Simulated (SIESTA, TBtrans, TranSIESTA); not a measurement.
# 7 atomic layers of AlP(001), P-terminated, between Pt(100) leads (relaxed at zero bias, lead layers held): electron transport, part 3 of 4

Aim: how much does the transmission of 7 atomic layers of AlP(001), P-terminated, between Pt(100) leads (relaxed at zero bias, lead layers held) hang on the level of theory, and what does each level cost? The current runs along the third cell vector; the first and last atoms are layers of the leads.

SIESTA 5.4.2, TranSIESTA 5.4.2 and TBtrans 5.4.2; PBE, numerical atomic orbitals (DZP), PseudoDojo norm-conserving files converted to PSML; other levels are named step by step (the session's first sound run).

So far, conductance (G₀): step 5 (T(E) at 0 V) 0.109. Also channels of the lower lead: step 5 4.12.

### Step 7. Transmission at zero bias, case periodic cell

This step: PBE, numerical atomic orbitals (DZP), PseudoDojo norm-conserving files converted to PSML; Hamiltonian of the periodic cell between leads' self-energies (TBtrans 5.4.2).

TBT.fdf

```
TS.Voltage 0 eV
TBT.HS DEV.TSHS
%block TBT.k
  14 0 0 0.0
  0 14 0 0.0
  0 0 1 0.0
%endblock TBT.k
%block TBT.Contour.line
  from -0.62 eV to 0.62 eV
  delta 0.04 eV
  method mid-rule
%endblock TBT.Contour.line
TBT.T.Bulk true
TBT.DOS.Gf true
TBT.T.Eig 0
TBT.Elecs.Eta 0.0001 eV
%include DEV.fdf
```

Launch:

```sh
$ OMP_NUM_THREADS=1 mpirun -n 4 tbtrans TBT.fdf > periodic.tbt0.out
```

What it wrote:

```text
[set-up: chosen lines alone; mixer, timer, moment and ruler lines and repeats of a warning are left out throughout]
                           *  WELCOME TO TBtrans  *
reinit: Reading from file TBT.fdf
reinit: System Label: DEV
tbt: Number of transport k-points = 100
tbt: Electronic temperature (reference)             =  300.0000 K
tbt: No applied bias
tbt:           >> Electrodes <<
tbt: >> Left
tbt:   Chemical shift                               =    0.000000 eV
tbt:   Electronic temperature                       =  300.000000 K
[...]
tbt:   Electronic temperature                       =  300.000000 K
tbt:   Electrode self-energy imaginary Eta          =  0.1000E-03 eV
ts:              >> TBtrans contour <<
 Left principal cell is perfect!
 Right principal cell is perfect!
Region (17): [A]-device
  [ 9 -- 25 ]
  [ 1 -- 8 ]
  [ 9 -- 14 ]
  [ 26 -- 33 ]
  [ 18 -- 25 ]
Region (3): [TRI] device region
tbt: [memory] sum of electrode and sparse: 13.253 MB
tbt: Estimated file size of DEV.TBT.nc: 6.963 MB
[...]
Currents (ensure entire Fermi function window):
Left -> Right, V [V] / I [A]:  0.00000     V /  0.00000     A
Left -> Right, V [V] / P [W]:  0.00000     V /  0.00000     W
```

Run time: 5 min. Hardware: 4 MPI ranks of Arm Neoverse V1, shared host; peak memory 0.24 GiB.

One spin. Table of transmission by energy, zero at the Fermi level:

```
energy (eV)  transmission
     -0.600        0.0308
     -0.520        0.0302
     -0.440        0.0271
     -0.400        0.0276
     -0.320        0.0349
     -0.240        0.0533
     -0.160        0.0829
     -0.120        0.0979
     -0.080         0.119
     -0.040        0.0986
      0.000         0.102
      0.040         0.114
      0.120         0.136
      0.160         0.143
      0.200         0.145
      0.240         0.132
      0.320         0.129
      0.400        0.0678
      0.440        0.0505
      0.520        0.0454
      0.560        0.0615
      0.600        0.0445
```

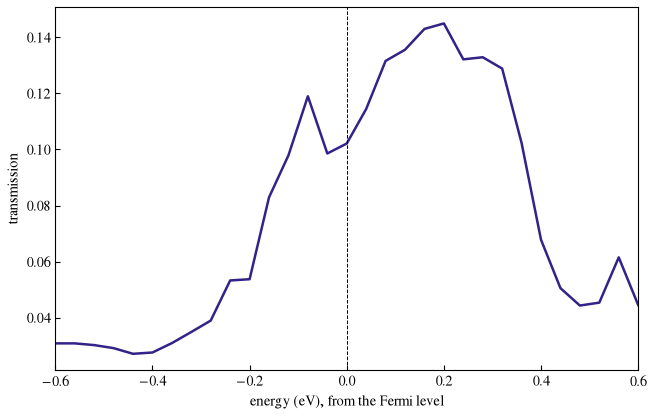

Transmission against energy.

The conductance is 0.108 G0, 1.1 % under that of the case PBE, DZP. Per area that is a resistance of 0.0188 Ω µm².

### Step 8. The junction at zero bias, case basis SZP, periodic cell

This step: PBE, numerical atomic orbitals (SZP), PseudoDojo norm-conserving files converted to PSML; periodic run of the junction (SIESTA 5.4.2).

Changed here: basis SZP, periodic cell. A smaller basis is cheaper as a rule and a larger one more complete; the conductance shows what that is worth. The electrode was run again at this level first.

DEV.fdf

```
SystemLabel DEV
NumberOfAtoms 33
NumberOfSpecies 3
%block ChemicalSpeciesLabel
  1 78 Pt
  2 15 P
  3 13 Al
%endblock ChemicalSpeciesLabel
LatticeConstant 1.0 Ang
%block LatticeVectors
  3.970000 0.000000 0.000000
  0.000000 3.970000 0.000000
  0.000000 0.000000 35.016399
%endblock LatticeVectors
AtomicCoordinatesFormat Ang
%block AtomicCoordinatesAndAtomicSpecies
  0.000000 0.000000 0.992500 1
  1.985000 1.985000 0.992500 1
  1.985000 0.000000 2.977500 1
  0.000000 1.985000 2.977500 1
  0.000000 0.000000 4.962500 1
  1.985000 1.985000 4.962500 1
  1.985000 0.000000 6.947500 1
  0.000000 1.985000 6.947500 1
  -0.000000 -0.000000 8.976931 1
  1.985000 1.985000 8.897563 1
  1.985000 0.000000 10.979629 1
  -0.000000 1.985000 11.042758 1
  0.000000 0.000000 12.371190 2
  1.985000 0.000000 13.773152 3
  1.985000 1.985000 15.132441 2
  0.000000 1.985000 16.515740 3
  0.000000 0.000000 17.899025 2
  1.985000 0.000000 19.258796 3
  1.985000 1.985000 20.661351 2
  1.985000 -0.000000 22.056997 1
  -0.000000 1.985000 21.988830 1
  -0.000000 -0.000000 24.139777 1
  1.985000 1.985000 24.059997 1
  1.985000 -0.000000 26.081417 1
  -0.000000 1.985000 26.103558 1
  0.000000 0.000000 28.068899 1
  1.985000 1.985000 28.068899 1
  1.985000 0.000000 30.053899 1
  0.000000 1.985000 30.053899 1
  0.000000 0.000000 32.038899 1
  1.985000 1.985000 32.038899 1
  1.985000 0.000000 34.023899 1
  0.000000 1.985000 34.023899 1
%endblock AtomicCoordinatesAndAtomicSpecies
XC.Functional GGA
XC.Authors PBE
PAO.BasisSize SZP
PAO.EnergyShift 0.01 Ry
PAO.SplitNorm 0.15
Mesh.Cutoff 300 Ry
ElectronicTemperature 300 K
Spin non-polarized
MaxSCFIterations 200
SCF.MustConverge true
SCF.DM.Tolerance 0.0001
SCF.H.Tolerance 0.001 eV
SCF.Mixer.Method Pulay
SCF.Mixer.Weight 0.05
SCF.Mixer.History 10
WriteMullikenPop 1
%block kgrid.MonkhorstPack
  8 0 0 0.0
  0 8 0 0.0
  0 0 2 0.0
%endblock kgrid.MonkhorstPack
%block TS.Elecs
  Left
  Right
%endblock TS.Elecs
%block TS.Elec.Left
  HS ELEC.TSHS
  DM-init bulk
  chemical-potential Left
  semi-inf-direction -A3
  electrode-position 1
  bulk true
  Eta 0.0001 eV
  Out-of-core true
  tbt.Out-of-core false
%endblock TS.Elec.Left
%block TS.Elec.Right
  HS ELEC.TSHS
  DM-init bulk
  chemical-potential Right
  semi-inf-direction +A3
  electrode-position end -1
  bulk true
  Eta 0.0001 eV
  Out-of-core true
  tbt.Out-of-core false
%endblock TS.Elec.Right
%block TS.ChemPots
  Left
  Right
%endblock TS.ChemPots
%block TS.ChemPot.Left
  mu V/2
  contour.eq
    begin
      C-Left
      T-Left
    end
%endblock TS.ChemPot.Left
%block TS.Contour.C-Left
  part circle
  from -120.0 eV + V/2 to -10 kT + V/2
  points 40
  method g-legendre
%endblock TS.Contour.C-Left
%block TS.Contour.T-Left
  part tail
  from prev to inf
  points 10
  method g-fermi
%endblock TS.Contour.T-Left
%block TS.ChemPot.Right
  mu -V/2
  contour.eq
    begin
      C-Right
      T-Right
    end
%endblock TS.ChemPot.Right
%block TS.Contour.C-Right
  part circle
  from -120.0 eV - V/2 to -10 kT - V/2
  points 40
  method g-legendre
%endblock TS.Contour.C-Right
%block TS.Contour.T-Right
  part tail
  from prev to inf
  points 10
  method g-fermi
%endblock TS.Contour.T-Right
TS.Elecs.Neglect.Principal true
TS.Contours.Eq.Pole 2.5 eV
%block TS.Contours.nEq
  neq
%endblock TS.Contours.nEq
%block TS.Contour.nEq.neq
  part line
  from -|V|/2 - 5 kT to |V|/2 + 5 kT
  delta 0.02 eV
  method mid-rule
%endblock TS.Contour.nEq.neq
Diag.ParallelOverK true
SaveElectrostaticPotential true
DM.UseSaveDM true
SolutionMethod diagon
TS.HS.Save true
```

Launch:

```sh
$ OMP_NUM_THREADS=1 mpirun -n 4 siesta DEV.fdf > szp.scf0.out
```

What it wrote:

```text
[...]
initatomlists: Number of atoms, orbitals, and projectors:     33   401   958
siesta: k-grid: Number of k-points = 77
Attempting to read DM from file... Failed...
InitMesh: MESH = 48 x 48 x 384 = 884736
[...]
iscf     Eharris(eV)        E_KS(eV)     FreeEng(eV)     dDmax    Ef(eV) dHmax(eV)
[...]
scf:   32   -93304.044091   -93304.044094   -93304.160980  0.000079 -2.655564  0.001654
   scf:   33   -93304.044091   -93304.044093   -93304.160981  0.000026 -2.655594  0.001877
   scf:   34   -93304.044093   -93304.044093   -93304.160981  0.000019 -2.655653  0.002135
   scf:   35   -93304.044098   -93304.044096   -93304.160981  0.000041 -2.655630  0.000966
[...]
SCF Convergence by DM+H criterion
max |DM_out - DM_in|         :     0.0000407064
max |H_out - H_in|      (eV) :     0.0009661606
SCF cycle converged after 35 iterations
siesta:         Total =  -93304.044096
siesta:         Fermi =      -2.655630
Job completed
```

Run time: 4 min. Hardware: 4 MPI ranks; peak memory 1.2 GiB.

Counted from each run's Fermi level, the end layer's on-site energies lie 0.012 eV from those of the bulk electrode, a small step on average. The largest force on an atom between the electrode layers is 0.37 eV/Å.

### Step 9. Transmission at zero bias, case basis SZP, periodic cell

This step: PBE, numerical atomic orbitals (SZP), PseudoDojo norm-conserving files converted to PSML; Hamiltonian of the periodic cell between leads' self-energies (TBtrans 5.4.2).

TBT.fdf is that of step 7.

Launch:

```sh
$ OMP_NUM_THREADS=1 mpirun -n 4 tbtrans TBT.fdf > szp.tbt0.out
```

What it wrote:

```text
[set-up: chosen lines alone; mixer, timer, moment and ruler lines and repeats of a warning are left out throughout]
                           *  WELCOME TO TBtrans  *
reinit: Reading from file TBT.fdf
reinit: System Label: DEV
tbt: Number of transport k-points = 100
tbt: Electronic temperature (reference)             =  300.0000 K
tbt: No applied bias
tbt:           >> Electrodes <<
tbt: >> Left
tbt:   Chemical shift                               =    0.000000 eV
tbt:   Electronic temperature                       =  300.000000 K
[...]
tbt:   Electronic temperature                       =  300.000000 K
tbt:   Electrode self-energy imaginary Eta          =  0.1000E-03 eV
ts:              >> TBtrans contour <<
 Left principal cell is perfect!
 Right principal cell is perfect!
Region (17): [A]-device
  [ 9 -- 25 ]
  [ 1 -- 8 ]
  [ 9 -- 14 ]
  [ 26 -- 33 ]
  [ 18 -- 25 ]
Region (3): [TRI] device region
tbt: [memory] sum of electrode and sparse: 7.917 MB
tbt: Estimated file size of DEV.TBT.nc: 4.786 MB
[...]
Currents (ensure entire Fermi function window):
Left -> Right, V [V] / I [A]:  0.00000     V /  0.00000     A
Left -> Right, V [V] / P [W]:  0.00000     V /  0.00000     W
```

Wall time 1.7 min (4 MPI ranks); peak memory 0.21 GiB.

One spin. Table of transmission by energy, zero at the Fermi level:

```csv
energy (eV),transmission
-0.600,0.0320
-0.480,0.0299
-0.320,0.0358
-0.200,0.0560
-0.080,0.117
0.000,0.0994
0.080,0.126
0.200,0.135
0.240,0.138
0.320,0.115
0.480,0.0426
0.560,0.0600
0.600,0.0452
```

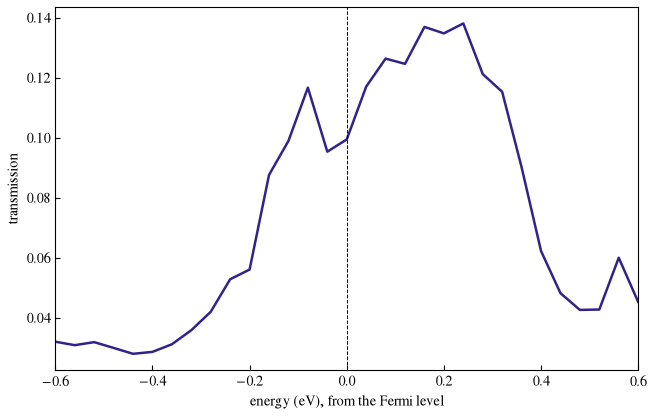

Transmission against energy.

The conductance is 0.106 G0, 2.9 % under that of the case PBE, DZP. Per area that is a resistance of 0.0192 Ω µm².

### Step 10. The junction at zero bias, case functional LDA, periodic cell

This step: LDA, numerical atomic orbitals (DZP), PseudoDojo norm-conserving files converted to PSML; periodic run of the junction (SIESTA 5.4.2).

Changed here: functional LDA, periodic cell. The functional moves the levels of the channel against the Fermi level. The electrode was run again at this level first.

Edit DEV.fdf of step 8 so:

```diff
@@ -50,5 +50,5 @@
 %endblock AtomicCoordinatesAndAtomicSpecies
-XC.Functional GGA
-XC.Authors PBE
-PAO.BasisSize SZP
+XC.Functional LDA
+XC.Authors PW92
+PAO.BasisSize DZP
 PAO.EnergyShift 0.01 Ry
```

Launch:

```sh
$ OMP_NUM_THREADS=1 mpirun -n 4 siesta DEV.fdf > lda.scf0.out
```

What it wrote:

```text
[...]
initatomlists: Number of atoms, orbitals, and projectors:     33   585   958
siesta: k-grid: Number of k-points = 77
Attempting to read DM from file... Failed...
InitMesh: MESH = 48 x 48 x 384 = 884736
[...]
iscf     Eharris(eV)        E_KS(eV)     FreeEng(eV)     dDmax    Ef(eV) dHmax(eV)
[...]
scf:   31   -93383.122284   -93383.122290   -93383.240406  0.000028 -2.874616  0.002195
   scf:   32   -93383.122273   -93383.122282   -93383.240407  0.000087 -2.874758  0.001716
   scf:   33   -93383.122275   -93383.122278   -93383.240407  0.000030 -2.874756  0.001308
   scf:   34   -93383.122281   -93383.122280   -93383.240408  0.000034 -2.874783  0.000609
[...]
SCF Convergence by DM+H criterion
max |DM_out - DM_in|         :     0.0000342978
max |H_out - H_in|      (eV) :     0.0006088635
SCF cycle converged after 34 iterations
siesta:         Total =  -93383.122280
siesta:         Fermi =      -2.874783
Job completed
```

Elapsed: 9.2 min, on 4 MPI ranks; peak memory 1.5 GiB.

Counted from each run's Fermi level, the end layer's on-site energies lie 0.012 eV from those of the bulk electrode, a small step on average. The largest force on an atom between the electrode layers is 0.43 eV/Å.

### Step 11. Transmission at zero bias, case functional LDA, periodic cell

This step: LDA, numerical atomic orbitals (DZP), PseudoDojo norm-conserving files converted to PSML; Hamiltonian of the periodic cell between leads' self-energies (TBtrans 5.4.2).

TBT.fdf is that of step 9.

Launch:

```sh
$ OMP_NUM_THREADS=1 mpirun -n 4 tbtrans TBT.fdf > lda.tbt0.out
```

What it wrote:

```text
[set-up: chosen lines alone; mixer, timer, moment and ruler lines and repeats of a warning are left out throughout]
                           *  WELCOME TO TBtrans  *
reinit: Reading from file TBT.fdf
reinit: System Label: DEV
tbt: Number of transport k-points = 100
tbt: Electronic temperature (reference)             =  300.0000 K
tbt: No applied bias
tbt:           >> Electrodes <<
tbt: >> Left
tbt:   Chemical shift                               =    0.000000 eV
tbt:   Electronic temperature                       =  300.000000 K
[...]
tbt:   Electronic temperature                       =  300.000000 K
tbt:   Electrode self-energy imaginary Eta          =  0.1000E-03 eV
ts:              >> TBtrans contour <<
 Left principal cell is perfect!
 Right principal cell is perfect!
Region (17): [A]-device
  [ 9 -- 25 ]
  [ 1 -- 8 ]
  [ 9 -- 14 ]
  [ 26 -- 33 ]
  [ 18 -- 25 ]
Region (3): [TRI] device region
tbt: [memory] sum of electrode and sparse: 13.223 MB
tbt: Estimated file size of DEV.TBT.nc: 6.963 MB
[...]
Currents (ensure entire Fermi function window):
Left -> Right, V [V] / I [A]:  0.00000     V /  0.00000     A
Left -> Right, V [V] / P [W]:  0.00000     V /  0.00000     W
```

Elapsed: 5 min, on 4 MPI ranks; peak memory 0.23 GiB.

One spin. Transmission against energy, zero at the Fermi level:

```csv
energy (eV),transmission
-0.600,0.0348
-0.480,0.0304
-0.320,0.0361
-0.200,0.0603
-0.080,0.126
0.000,0.114
0.080,0.142
0.200,0.160
0.320,0.145
0.480,0.0510
0.560,0.0618
0.600,0.0518
```

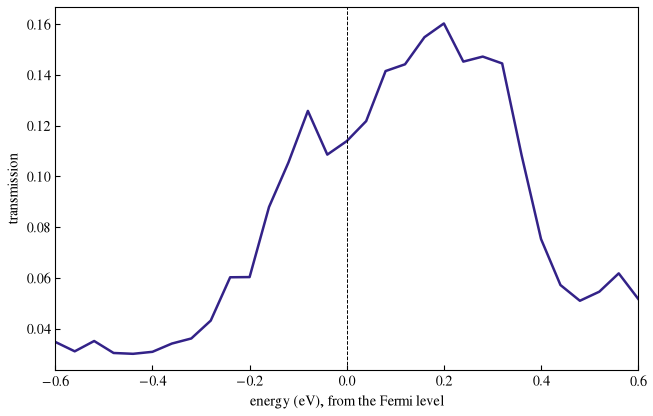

Transmission against energy.

The conductance is 0.118 G0, 7.8 % over that of the case PBE, DZP. Per area that is a resistance of 0.0173 Ω µm².

### Step 12. The junction at zero bias

This step: PBE, numerical atomic orbitals (DZP), PseudoDojo norm-conserving files converted to PSML; periodic run of the junction (SIESTA 5.4.2).

 The transverse mesh named in this case acts in the transmission step alone.

Edit DEV.fdf of step 10 so:

```diff
@@ -50,4 +50,4 @@
 %endblock AtomicCoordinatesAndAtomicSpecies
-XC.Functional LDA
-XC.Authors PW92
+XC.Functional GGA
+XC.Authors PBE
 PAO.BasisSize DZP
```

Launch:

```sh
$ OMP_NUM_THREADS=1 mpirun -n 4 siesta DEV.fdf > dense.scf0.out
```

What it wrote:

```text
[...]
initatomlists: Number of atoms, orbitals, and projectors:     33   585   958
siesta: k-grid: Number of k-points = 77
Attempting to read DM from file... Failed...
InitMesh: MESH = 48 x 48 x 384 = 884736
[...]
iscf     Eharris(eV)        E_KS(eV)     FreeEng(eV)     dDmax    Ef(eV) dHmax(eV)
[...]
scf:   31   -93310.429463   -93310.429477   -93310.546147  0.000132 -2.551491  0.007392
   scf:   32   -93310.429452   -93310.429465   -93310.546152  0.000218 -2.551912  0.004853
   scf:   33   -93310.429446   -93310.429456   -93310.546154  0.000159 -2.552161  0.002580
   scf:   34   -93310.429466   -93310.429461   -93310.546155  0.000028 -2.552135  0.000731
[...]
SCF Convergence by DM+H criterion
max |DM_out - DM_in|         :     0.0000281772
max |H_out - H_in|      (eV) :     0.0007314199
SCF cycle converged after 34 iterations
siesta:         Total =  -93310.429461
siesta:         Fermi =      -2.552135
Job completed
```

Elapsed: 9.3 min, on 4 MPI ranks; peak memory 1.5 GiB.

Counted from each run's Fermi level, the end layer's on-site energies lie 0.012 eV from those of the bulk electrode, a small step on average.

(Continued in part 4 of 4.)

[Logs are printed without paths, hosts, clocks, repeated set-up lines and the standing remarks that a program may print on its own settings, such as how far it seeks lower states.]

[Hosts, paths, dates, database ids (printed as entryN), source tags and the programs' standing remarks are cut or masked in the printed files.]

[The hand estimate by Mott's formula is printed only where it lies within 25 % of the full integral.]
